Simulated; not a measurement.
# Bi2P5: a trial structure relaxed, part 2 of 3

Aim: relax a trial structure of Bi2P5 and see where it ends.

DFT PBE, scalar-relativistic, plane waves, PAW. The steps go on from the part before.

### Step 3. A loose first relaxation

input.yaml: that of step 2 with these lines changed.

```diff
@@ -33 +33,6 @@
   eigenvalues: true
+relax:
+  adjacent_minimum: "off"
+  f_tol: 0.04
+  max_steps: 70
+  cell: { stress_tol: 0.4 }
```

The run is started by

```sh
> dft run input.yaml --threads 1 --pin off --max-ram 2560MiB --backend cpu --events-out ev --progress --plain --runs-dir out
```

Output:

```text
Warning: RAYON_NUM_THREADS=1 ignored (pool sized by the plan → 1); use --threads N
Engine: dft, x86_64-unknown-linux-gnu
Pseudopotentials: kind: paw
Pseudopotential: Bi, paw, valence charge 15, recommended cutoff 420 eV (normal), Bi.paw
Pseudopotential: P, paw, valence charge 5, recommended cutoff 420 eV (normal), P.paw
Functional definition: PBE
  parameter kappa = 0.804
  parameter beta = 0.06672455060314922
  exchange = pbe_x(kappa = kappa, mu = beta*pi^2/3)
  correlation = pbe_c(beta = beta)
Crystal: 14 atoms, lattice volume = 290.324 Å³
Basis set: ecut = 420 eV, 5769 PW (Γ), exchange–correlation on 100×100×100 points (8 copies of the dense FFT grid, shifted against one another)
Bands: 69, of which v1, the nominal top of the filled ones, is band 55 counted from 1 (54 counted from 0)
Symmetry: 48 space group operations
Space group: Fd-3m (ITA 227), of the structure as read, at distance tolerance 6.6e-5 Å
k-points: 8 of 64
Non-local potential: Bi, projectors of the file, l = 0: 2, l = 1: 2, l = 2: 2, l = 3: 2
Non-local potential: P, projectors of the file, l = 0: 2, l = 1: 2, l = 2: 2
PAW form: soft (Blöchl's): semilocal exchange-correlation on the pseudo side does not see the compensation charge
PAW one-centre angular grid: Bi, 590 points (default); XC on 64 Gauss nodes
PAW one-centre angular grid: P, 110 points (default); XC on 64 Gauss nodes
Initial density: superposition of atomic densities (neutral atoms: chi_scale 0, normalization atom), corrected by the library's trained network
Initial wavefunctions: pseudopotential atomic-orbital guess
Functional: x = pbe(κ = 0.804, μ = 0.2195149727645171), c = pbe(β = 0.06672455060314922)
SCF iter   1: F=—  HF=-57133.786790 eV  |F-HF|=—  |Δ(HF+E_count)|=         —  Δρ=4.01e-3  dr2=1.48e-1  ethr=1.77e-3  ⟨swp⟩=11.1  Hψ=3105  notcnv=0  defer=3
preconditioner: auto → Kerker (q_TF=auto, 2.321 Å⁻¹)  [metal: Δε(μ)=0.025 eV  Ē_g=8.673 eV  σ=0.100 eV  W_gap=0.14  n_scr=58 (ndim 8)  ℏωp=18.2 eV  f_vac=0.000  D(μ)=12.35/eV (n_scr^D=112)]
SCF iter   2: F=—  HF=-57133.767100 eV  |F-HF|=—  |Δ(HF+E_count)|=   1.97e-2  Δρ=2.15e-3  dr2=4.59e-2  ethr=1.35e-4  ⟨swp⟩=1.8  Hψ=700  notcnv=0  defer=4
SCF iter   3: F=—  HF=-57133.759769 eV  |F-HF|=—  |Δ(HF+E_count)|=   7.33e-3  Δρ=4.75e-4  dr2=1.23e-3  ethr=4.17e-5  ⟨swp⟩=2.0  Hψ=670  notcnv=0  defer=4
SCF iter   4: F=—  HF=-57133.759624 eV  |F-HF|=—  |Δ(HF+E_count)|=   1.44e-4  Δρ=1.56e-4  dr2=3.50e-4  ethr=1.12e-6  ⟨swp⟩=2.2  Hψ=781  notcnv=0  defer=4
SCF iter   5: F=—  HF=-57133.759581 eV  |F-HF|=—  |Δ(HF+E_count)|=   4.31e-5  Δρ=6.12e-5  dr2=1.86e-5  ethr=3.18e-7  ⟨swp⟩=2.0  Hψ=660  notcnv=0  defer=4
SCF iter   6: F=—  HF=-57133.759572 eV  |F-HF|=—  |Δ(HF+E_count)|=   8.89e-6  Δρ=1.75e-5  dr2=1.54e-6  ethr=1.69e-8  ⟨swp⟩=2.0  Hψ=781  notcnv=0  defer=4
SCF iter   7: F=—  HF=-57133.759574 eV  |F-HF|=—  |Δ(HF+E_count)|=   1.53e-6  Δρ=5.63e-6  dr2=1.70e-7  ethr=1.40e-9  ⟨swp⟩=2.0  Hψ=766  notcnv=0  defer=4
SCF iter   8: F=-57133.759574 eV  HF=-57133.759574 eV  |F-HF|=3.92e-9  |Δ(HF+E_count)|=   1.42e-7  Δρ=1.27e-6  dr2=6.67e-9  ethr=9.09e-11  ⟨swp⟩=15.1  Hψ=3217  notcnv=0
SCF 1 converged in 8 iterations: F = -57133.759574 eV  dr2 = 6.67e-9
relax step   1: F+E_penalty+E_count = -57133.75957416 eV  Δ(F+E_penalty+E_count) = +0.000e0 eV  max|allowed force component| = 1.468e0 eV/Å  Δτ_max = 0.0000 Å  P = +16.898 GPa  Ω = 290.324 Å³  (8 SCF iters, dr2 threshold 1.00e-7 eV, accepted)
Crystal: 14 atoms, lattice volume = 334.744 Å³
Basis set: ecut = 420 eV, 6567 PW (Γ), exchange–correlation on 100×100×100 points (8 copies of the dense FFT grid, shifted against one another)
Initial density: handed on by an earlier stage of this run
Initial wavefunctions: those handed on with the density
iter 1 solved again at ethr=4.96e-4 eV; its pass at ethr=3.10e-3 eV (dr2=5.46e-1 eV) is discarded
SCF iter   1: F=—  HF=-57137.506203 eV  |F-HF|=—  |Δ(HF+E_count)|=         —  Δρ=1.02e-2  dr2=5.35e-1  ethr=4.96e-4  ⟨swp⟩=2.0  Hψ=3925  notcnv=0
preconditioner: auto → Kerker (q_TF=auto, 2.266 Å⁻¹)  [metal: Δε(μ)=0.041 eV  Ē_g=7.983 eV  σ=0.100 eV  W_gap=0.23  n_scr=58 (ndim 8)  ℏωp=17.0 eV  f_vac=0.002  D(μ)=13.36/eV (n_scr^D=112)]
SCF iter   2: F=—  HF=-57137.443579 eV  |F-HF|=—  |Δ(HF+E_count)|=   6.26e-2  Δρ=6.24e-3  dr2=2.03e-1  ethr=4.86e-4  ⟨swp⟩=1.5  Hψ=589  notcnv=0
SCF iter   3: F=—  HF=-57137.415587 eV  |F-HF|=—  |Δ(HF+E_count)|=   2.80e-2  Δρ=1.09e-3  dr2=6.13e-3  ethr=1.85e-4  ⟨swp⟩=2.0  Hψ=833  notcnv=0
SCF iter   4: F=—  HF=-57137.417678 eV  |F-HF|=—  |Δ(HF+E_count)|=   2.09e-3  Δρ=2.86e-4  dr2=6.23e-4  ethr=5.57e-6  ⟨swp⟩=2.1  Hψ=835  notcnv=0
SCF iter   5: F=—  HF=-57137.417842 eV  |F-HF|=—  |Δ(HF+E_count)|=   1.64e-4  Δρ=1.11e-4  dr2=8.94e-5  ethr=5.67e-7  ⟨swp⟩=2.0  Hψ=719  notcnv=0
SCF iter   6: F=—  HF=-57137.417904 eV  |F-HF|=—  |Δ(HF+E_count)|=   6.21e-5  Δρ=3.09e-5  dr2=6.66e-6  ethr=8.12e-8  ⟨swp⟩=2.0  Hψ=834  notcnv=0
SCF iter   7: F=-57137.417910 eV  HF=-57137.417910 eV  |F-HF|=3.31e-7  |Δ(HF+E_count)|=   5.55e-6  Δρ=1.02e-5  dr2=9.22e-7  ethr=1.27e-9  ⟨swp⟩=10.8  Hψ=2994  notcnv=0
SCF 2 converged in 7 iterations: F = -57137.417910 eV  dr2 = 9.22e-7
relax step   2: F+E_penalty+E_count = -57137.41791016 eV  Δ(F+E_penalty+E_count) = -3.658e0 eV  max|allowed force component| = 2.155e-1 eV/Å  Δτ_max = 0.1318 Å  P = +1.249 GPa  Ω = 334.744 Å³  energy of the carried Pulay correction = -9.711e-3 eV  (7 SCF iters, dr2 threshold 1.40e-6 eV, accepted)
Crystal: 14 atoms, lattice volume = 337.039 Å³
Basis set: ecut = 420 eV, 6615 PW (Γ), exchange–correlation on 100×100×100 points (8 copies of the dense FFT grid, shifted against one another)
iter 1 solved again at ethr=2.72e-5 eV; its pass at ethr=3.10e-3 eV (dr2=2.99e-2 eV) is discarded
SCF iter   1: F=—  HF=-57137.484884 eV  |F-HF|=—  |Δ(HF+E_count)|=         —  Δρ=1.88e-3  dr2=3.01e-2  ethr=2.72e-5  ⟨swp⟩=2.1  Hψ=3004  notcnv=0
preconditioner: auto → Kerker (q_TF=auto, 2.264 Å⁻¹)  [metal: Δε(μ)=0.050 eV  Ē_g=7.957 eV  σ=0.100 eV  W_gap=0.28  n_scr=58 (ndim 8)  ℏωp=16.9 eV  f_vac=0.001  D(μ)=12.81/eV (n_scr^D=112)]
SCF iter   2: F=—  HF=-57137.481780 eV  |F-HF|=—  |Δ(HF+E_count)|=   3.10e-3  Δρ=1.07e-3  dr2=9.92e-3  ethr=2.72e-5  ⟨swp⟩=1.6  Hψ=569  notcnv=0
SCF iter   3: F=—  HF=-57137.480365 eV  |F-HF|=—  |Δ(HF+E_count)|=   1.42e-3  Δρ=1.50e-4  dr2=1.25e-4  ethr=9.01e-6  ⟨swp⟩=2.0  Hψ=738  notcnv=0
SCF iter   4: F=—  HF=-57137.480294 eV  |F-HF|=—  |Δ(HF+E_count)|=   7.06e-5  Δρ=3.97e-5  dr2=1.14e-5  ethr=1.14e-7  ⟨swp⟩=2.8  Hψ=953  notcnv=0
SCF iter   5: F=—  HF=-57137.480295 eV  |F-HF|=—  |Δ(HF+E_count)|=   1.45e-6  Δρ=1.62e-5  dr2=1.96e-6  ethr=1.04e-8  ⟨swp⟩=2.5  Hψ=772  notcnv=0
SCF iter   6: F=-57137.480296 eV  HF=-57137.480296 eV  |F-HF|=1.03e-7  |Δ(HF+E_count)|=   7.85e-7  Δρ=4.42e-6  dr2=1.14e-7  ethr=1.27e-9  ⟨swp⟩=8.9  Hψ=2546  notcnv=0
SCF 3 converged in 6 iterations: F = -57137.480296 eV  dr2 = 1.14e-7
relax step   3: F+E_penalty+E_count = -57137.48029635 eV  Δ(F+E_penalty+E_count) = -6.239e-2 eV  max|allowed force component| = 1.453e-2 eV/Å  Δτ_max = 0.0334 Å  P = +0.680 GPa  Ω = 337.039 Å³  energy of the carried Pulay correction = -1.018e-2 eV  (6 SCF iters, dr2 threshold 1.40e-6 eV, accepted)
Crystal: 14 atoms, lattice volume = 340.345 Å³
iter 1 solved again at ethr=1.41e-6 eV; its pass at ethr=3.10e-3 eV (dr2=1.55e-3 eV) is discarded
SCF iter   1: F=—  HF=-57137.487409 eV  |F-HF|=—  |Δ(HF+E_count)|=         —  Δρ=4.72e-4  dr2=1.63e-3  ethr=1.41e-6  ⟨swp⟩=3.5  Hψ=2998  notcnv=0
preconditioner: auto → Kerker (q_TF=auto, 2.260 Å⁻¹)  [metal: Δε(μ)=0.044 eV  Ē_g=7.910 eV  σ=0.100 eV  W_gap=0.24  n_scr=58 (ndim 8)  ℏωp=16.8 eV  f_vac=0.001  D(μ)=12.67/eV (n_scr^D=112)]
SCF iter   2: F=—  HF=-57137.487139 eV  |F-HF|=—  |Δ(HF+E_count)|=   2.70e-4  Δρ=2.95e-4  dr2=6.31e-4  ethr=1.41e-6  ⟨swp⟩=1.1  Hψ=553  notcnv=0
SCF iter   3: F=—  HF=-57137.486947 eV  |F-HF|=—  |Δ(HF+E_count)|=   1.92e-4  Δρ=4.44e-5  dr2=1.11e-5  ethr=5.73e-7  ⟨swp⟩=2.0  Hψ=739  notcnv=0
SCF iter   4: F=—  HF=-57137.486951 eV  |F-HF|=—  |Δ(HF+E_count)|=   4.26e-6  Δρ=1.58e-5  dr2=1.56e-6  ethr=1.01e-8  ⟨swp⟩=2.9  Hψ=890  notcnv=0
iter 5 did not close the SCF: its close was put off for the readings that it lacked (scf_convergence_deferred on its scf_iter line)
SCF iter   5: F=-57137.486952 eV  HF=-57137.486952 eV  |F-HF|=7.29e-8  |Δ(HF+E_count)|=   9.47e-7  Δρ=5.17e-6  dr2=3.35e-7  ethr=1.42e-9  ⟨swp⟩=2.0  Hψ=852  notcnv=0
SCF iter   6: F=-57137.486952 eV  HF=-57137.486952 eV  |F-HF|=8.92e-9  |Δ(HF+E_count)|=   1.11e-7  Δρ=1.76e-6  dr2=4.27e-8  ethr=3.05e-10  ⟨swp⟩=6.6  Hψ=2463  notcnv=0
SCF 4 converged in 6 iterations: F = -57137.486952 eV  dr2 = 4.27e-8
relax step   4: F+E_penalty+E_count = -57137.48695227 eV  Δ(F+E_penalty+E_count) = -6.656e-3 eV  max|allowed force component| = 3.106e-3 eV/Å  Δτ_max = 0.0027 Å  P = +0.014 GPa  Ω = 340.345 Å³  energy of the carried Pulay correction = -1.084e-2 eV  (6 SCF iters, dr2 threshold 1.16e-6 eV, accepted)
Basis set: ecut = 420 eV, 6615 PW (Γ), exchange–correlation on 108×108×108 points (8 copies of the dense FFT grid, shifted against one another)
Initial wavefunctions: pseudopotential atomic-orbital guess (no wavefunctions were taken with the density)
iter 1 solved again at ethr=7.41e-7 eV; its pass at ethr=3.10e-3 eV (dr2=8.15e-4 eV) is discarded
SCF iter   1: F=—  HF=-57137.486338 eV  |F-HF|=—  |Δ(HF+E_count)|=         —  Δρ=7.27e-4  dr2=5.55e-5  ethr=7.41e-7  ⟨swp⟩=4.2  Hψ=4363  notcnv=0
preconditioner: auto → Kerker (q_TF=auto, 2.260 Å⁻¹)  [metal: Δε(μ)=0.044 eV  Ē_g=7.912 eV  σ=0.100 eV  W_gap=0.25  n_scr=58 (ndim 8)  ℏωp=16.8 eV  f_vac=0.001  D(μ)=12.74/eV (n_scr^D=112)]
SCF iter   2: F=—  HF=-57137.500971 eV  |F-HF|=—  |Δ(HF+E_count)|=   1.46e-2  Δρ=3.69e-4  dr2=1.31e-5  ethr=5.04e-8  ⟨swp⟩=2.8  Hψ=929  notcnv=0
SCF iter   3: F=—  HF=-57137.505866 eV  |F-HF|=—  |Δ(HF+E_count)|=   4.89e-3  Δρ=2.01e-5  dr2=1.39e-7  ethr=1.19e-8  ⟨swp⟩=2.2  Hψ=840  notcnv=0
SCF iter   4: F=—  HF=-57137.505830 eV  |F-HF|=—  |Δ(HF+E_count)|=   3.61e-5  Δρ=2.16e-6  dr2=2.91e-8  ethr=1.26e-10  ⟨swp⟩=2.4  Hψ=972  notcnv=0
iter 5 did not close the SCF: its close was put off for the readings that it lacked (scf_convergence_deferred on its scf_iter line)
SCF iter   5: F=-57137.505830 eV  HF=-57137.505830 eV  |F-HF|=3.21e-9  |Δ(HF+E_count)|=   3.61e-8  Δρ=8.47e-7  dr2=6.78e-9  ethr=2.64e-11  ⟨swp⟩=2.0  Hψ=746  notcnv=0
SCF iter   6: F=-57137.505830 eV  HF=-57137.505830 eV  |F-HF|=3.64e-11  |Δ(HF+E_count)|=   5.15e-9  Δρ=1.57e-7  dr2=6.63e-11  ethr=6.16e-12  ⟨swp⟩=6.2  Hψ=2534  notcnv=0
SCF 5 converged in 6 iterations: F = -57137.505830 eV  dr2 = 6.63e-11
relax step   5: F+E_penalty+E_count = -57137.50582955 eV  Δ(F+E_penalty+E_count) = -1.888e-2 eV  max|allowed force component| = 3.409e-3 eV/Å  Δτ_max = 0.0000 Å  P = +0.092 GPa  Ω = 340.345 Å³  stress off target by 9.18e-2 GPa  SCF on the basis re-selected at this cell (its energy is not comparable with the rows above)  (6 SCF iters)
basis re-selected at this cell: Δ(F+E_penalty+E_count) = -1.888e-2 eV, ΔP = +0.078 GPa vs the last step (what re-selecting the basis moved, of the pressure what is left beyond the Pulay correction that the steps carried, after the strain that the cell walked since its last selection, with what the two solves' SCF thresholds leave and, on support functions, any second-order correction that the steps lacked; it is no measure of the basis error at this ecutwfc). The dense FFT grid was sized anew with the basis: this SCF ran on 54×54×54 points, the steps before it on 50×50×50, so part of this shift can come from that change (see relax.cell in the input reference). This SCF's stress stands 9.18e-2 GPa from its target on what of the cell is left free (relax.cell.stress_tol is 4.00e-1 GPa) and its largest allowed force component is 3.41e-3 eV/Å (relax.f_tol is 4.00e-2 eV/Å): within both
SCF converged after 6 iterations
Free energy (F): -57137.505830 eV
Harris-Foulkes:  -57137.505830 eV  (|F-HF|=3.64e-11)
Internal energy: -57137.442183 eV  (E = F + TS)
E sigma→0 (E₀):  -57137.474006 eV
Entropy (-TS):   -0.063647 eV (-4.546 meV/atom)
Fermi energy:    7.560637 eV
--- Per-component energies (eV) ---
  E_band       = -467.416172
  E_kinetic    = 1895.191146
  E_local      = -7919.588600  (includes V_loc(G=0)·N_el)
  E_nonlocal   = 2584.779077
  E_hartree    = 2684.154270
  E_xc         = -1212.191106
  E_vxc        = -1174.205828  (∫ρ·V_xc dr)
  E_paw        = -48347.112003  (= ΣΔE_a)
  E_vpaw       = -1221.898322  (= ΣTr[D̂ρ^β])
  E_aug_tail   = -0.001738  (compensation charges beyond the density's cutoff)
  E_ewald      = -6822.673228
  E_smearing   = -0.063647  (= −TS)
  E_closure    = 0.000000  (closes the sum)
  Σ components = -57137.505830   (vs F -57137.505830, Δ=0.00e0)
--- Forces (eV/Å), atoms counted from 1 ---
  atom   1  Bi     0.00000000    -0.00000000    -0.00000000
  atom   2  Bi     0.00000000    -0.00000000     0.00000000
  atom   3  Bi     0.00000000    -0.00000000    -0.00000000
  atom   4  Bi     0.00000000    -0.00000000     0.00000000
  atom   5  P     -0.00000000     0.00000000    -0.00000000
  atom   6  P      0.00000000     0.00000000     0.00000000
  atom   7  P     -0.00340867    -0.00340867    -0.00340867
  atom   8  P      0.00340867    -0.00340867    -0.00340867
  atom   9  P      0.00340867     0.00340867    -0.00340867
  atom  10  P     -0.00340867     0.00340867    -0.00340867
  atom  11  P     -0.00340867     0.00340867     0.00340867
  atom  12  P      0.00340867     0.00340867     0.00340867
  atom  13  P      0.00340867    -0.00340867     0.00340867
  atom  14  P     -0.00340867    -0.00340867     0.00340867
  max |Σ_I F_I| component: 6.68e-17 eV/Å
--- Stress (GPa, compression-positive) ---
        0.091833      -0.000000      -0.000000
       -0.000000       0.091833      -0.000000
       -0.000000       0.000000       0.091833
  P = ⅓ Tr σ = 0.0918 GPa (0.918 kbar)
--- Band table (eV; the first three rows and the last of 8) ---
  k-point 0: bands = ["-15.2427", "-15.2427", "-15.2427", "-15.2294", "-15.2263", "-15.2263", "-15.1924", "-15.1924", "-15.1924", "-15.1916", "-15.1916", "-15.1916", "-15.1811", "-15.1811", "-15.1771", "-15.1771", "-15.1771", "-15.1604", "-15.1604", "-15.1604", "-6.2945", "-5.4596", "-4.3006", "-3.4332", "-3.4332", "-3.4332", "-2.7018", "-2.7018", "-2.7018", "-1.6951", "-1.6951", "-1.6951", "-0.6935", "2.8403", "2.8403", "2.8403", "2.9081", "2.9081", "2.9191", "3.9910", "3.9910", "3.9910", "5.3618", "5.3618", "5.3618", "5.7192", "6.3683", "6.3683", "6.3683", "6.7830", "6.7830", "6.7830", "7.3946", "7.3946", "7.7985", "7.7985", "7.7985", "8.3694", "8.3694", "8.3694", "9.1532", "10.3644", "10.3644", "10.3644", "10.4061", "10.4061", "11.1908", "11.1908", "11.1908"]
  k-point 1: bands = ["-15.2417", "-15.2376", "-15.2376", "-15.2244", "-15.2230", "-15.2230", "-15.1964", "-15.1964", "-15.1925", "-15.1925", "-15.1899", "-15.1899", "-15.1821", "-15.1817", "-15.1817", "-15.1777", "-15.1777", "-15.1654", "-15.1654", "-15.1604", "-6.1370", "-5.4895", "-4.6403", "-3.7463", "-3.5140", "-3.5140", "-2.5815", "-2.5815", "-2.3508", "-1.7090", "-1.7090", "-1.3706", "-0.1624", "1.6197", "2.7791", "2.7791", "3.0831", "3.2266", "3.2266", "3.6744", "3.6744", "3.9235", "5.4408", "5.4408", "5.4462", "5.5879", "6.3626", "6.3626", "6.5057", "6.6398", "6.6398", "7.0038", "7.0038", "7.1833", "7.4827", "7.4827", "7.5234", "8.7660", "8.8894", "8.8894", "9.3984", "10.1932", "10.1932", "10.3632", "10.8330", "10.8330", "10.9413", "10.9413", "11.3454"]
  k-point 2: bands = ["-15.2411", "-15.2329", "-15.2329", "-15.2162", "-15.2139", "-15.2139", "-15.2059", "-15.2059", "-15.1965", "-15.1925", "-15.1869", "-15.1869", "-15.1868", "-15.1814", "-15.1814", "-15.1801", "-15.1801", "-15.1708", "-15.1708", "-15.1604", "-5.8111", "-5.6564", "-4.9994", "-3.8785", "-3.5776", "-3.5776", "-2.4827", "-2.4827", "-2.2208", "-1.7136", "-1.7136", "-0.8839", "0.7265", "0.7465", "2.3273", "2.6526", "2.6526", "3.5360", "3.5360", "3.7054", "3.7054", "3.7495", "5.0857", "5.0857", "5.5468", "5.8308", "5.9718", "5.9718", "6.5853", "6.6881", "6.6881", "7.1302", "7.1302", "7.2623", "7.5839", "7.5839", "7.8067", "8.5097", "8.5097", "8.6504", "9.7936", "10.5534", "10.5534", "10.7244", "10.7963", "10.9222", "10.9222", "11.6782", "11.6782"]
  k-point 7: bands = ["-15.2327", "-15.2327", "-15.2230", "-15.2230", "-15.2125", "-15.2125", "-15.2046", "-15.2046", "-15.1987", "-15.1987", "-15.1866", "-15.1866", "-15.1847", "-15.1847", "-15.1815", "-15.1815", "-15.1750", "-15.1750", "-15.1694", "-15.1694", "-5.6177", "-5.6177", "-4.8480", "-4.8480", "-3.5036", "-3.5036", "-2.3545", "-2.3545", "-1.9263", "-1.9263", "-0.8727", "-0.8727", "0.2639", "0.2639", "2.5821", "2.5821", "3.0679", "3.0679", "3.5407", "3.5407", "4.0977", "4.0977", "4.8372", "4.8372", "5.6410", "5.6410", "5.6915", "5.6915", "6.1330", "6.1330", "6.6516", "6.6516", "7.2193", "7.2193", "8.1117", "8.1117", "8.7336", "8.7336", "9.3285", "9.3285", "9.7982", "9.7982", "10.4399", "10.4399", "10.9105", "10.9105", "11.0978", "11.0978", "11.3463"]
--- Relaxed structure (4 steps of the walk, 4 accepted, 1 SCFs on fresh bases) ---
  F+E_penalty+E_count = -57137.50582955 eV   max|allowed force component| = 3.409e-3 eV/Å   (the final SCF, on the basis selected at the relaxed cell)
  cell:  # Å, volume = 340.3453 Å³
    - [-4.305589367796774e-33, 5.54153274027962, 5.54153274027962]
    - [5.54153274027962, -1.3247967285528532e-33, 5.54153274027962]
    - [5.54153274027962, 5.54153274027962, -8.088903102221748e-34]
  atoms:
    - { symbol: Bi, position: [0.125, 0.125, 0.125] }
    - { symbol: Bi, position: [0.625, 0.125, 0.125] }
    - { symbol: Bi, position: [0.125, 0.125, 0.625] }
    - { symbol: Bi, position: [0.125, 0.625, 0.125] }
    - { symbol: P, position: [0.75, 0.75, 0.75] }
    - { symbol: P, position: [0.5, 0.5, 0.5] }
    - { symbol: P, position: [0.8665728150795744, 0.8665728150795744, 0.8665728150795744] }
    - { symbol: P, position: [0.8497184452387223, 0.3834271849204258, 0.3834271849204258] }
    - { symbol: P, position: [0.8665728150795744, 0.8665728150795744, 0.40028155476127747] }
    - { symbol: P, position: [0.3834271849204258, 0.8497184452387223, 0.3834271849204258] }
    - { symbol: P, position: [0.40028155476127747, 0.8665728150795744, 0.8665728150795745] }
    - { symbol: P, position: [0.3834271849204258, 0.3834271849204258, 0.3834271849204258] }
    - { symbol: P, position: [0.8665728150795744, 0.40028155476127747, 0.8665728150795745] }
    - { symbol: P, position: [0.3834271849204258, 0.3834271849204258, 0.8497184452387223] }
```

Run time: 3.6 min. Hardware: 1 thread of Intel Xeon at 2.50GHz (Skylake/Cascade Lake), shared host; peak memory 0.66 GiB.

The steps of the relaxation:

| step | E - E(step 1) (eV/cell) | largest force component (eV/Å) | pressure (GPa) | volume (Å³) |
| --- | --- | --- | --- | --- |
| 1 | 0.0000 | 1.4678 | 16.90 | 290.32 |
| 2 | -3.6583 | 0.2155 | 1.25 | 334.74 |
| 3 | -3.7207 | 0.0145 | 0.68 | 337.04 |
| 4 | -3.7274 | 0.0031 | 0.01 | 340.35 |
| 5 | -3.7463 | 0.0034 | 0.09 | 340.35 |

Step 1 is the start. Step 5 repeats the geometry before it on a plane-wave basis chosen anew for that cell, so its energy need not be comparable with the rows above.

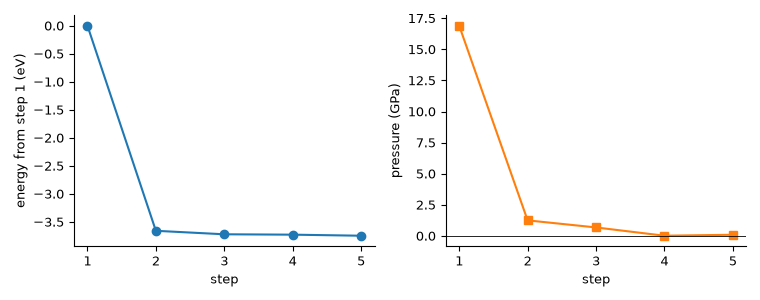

Energy and pressure along the relaxation.

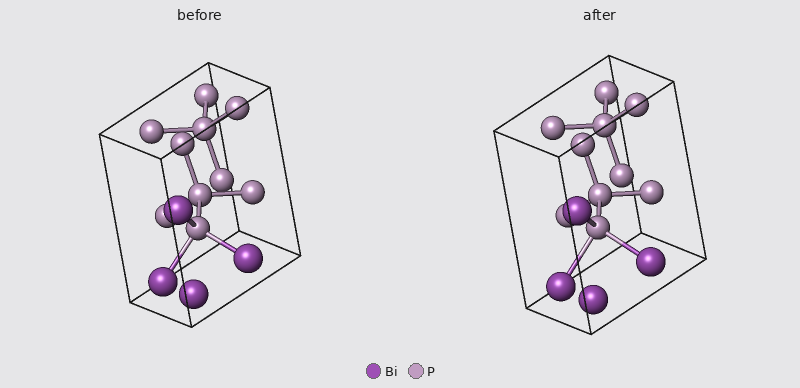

The structure before (left) and after (right) the relaxation, drawn at the same scale.

|  | before | after | change |
| --- | --- | --- | --- |
| a (Å) | 7.432 | 7.837 | +5.4 % |
| b (Å) | 7.432 | 7.837 | +5.4 % |
| c (Å) | 7.432 | 7.837 | +5.4 % |
| volume (Å³/atom) | 20.74 | 24.31 | +17.2 % |
| shortest distance (Å) | 2.285 | 2.238 | -2.1 % |
| space group (0.01 Å) | Fd-3m | Fd-3m | same |

The run keeps the 48 symmetry operations of the start, so it could not have lowered the symmetry.

(Part 2 of 3 ends here.)
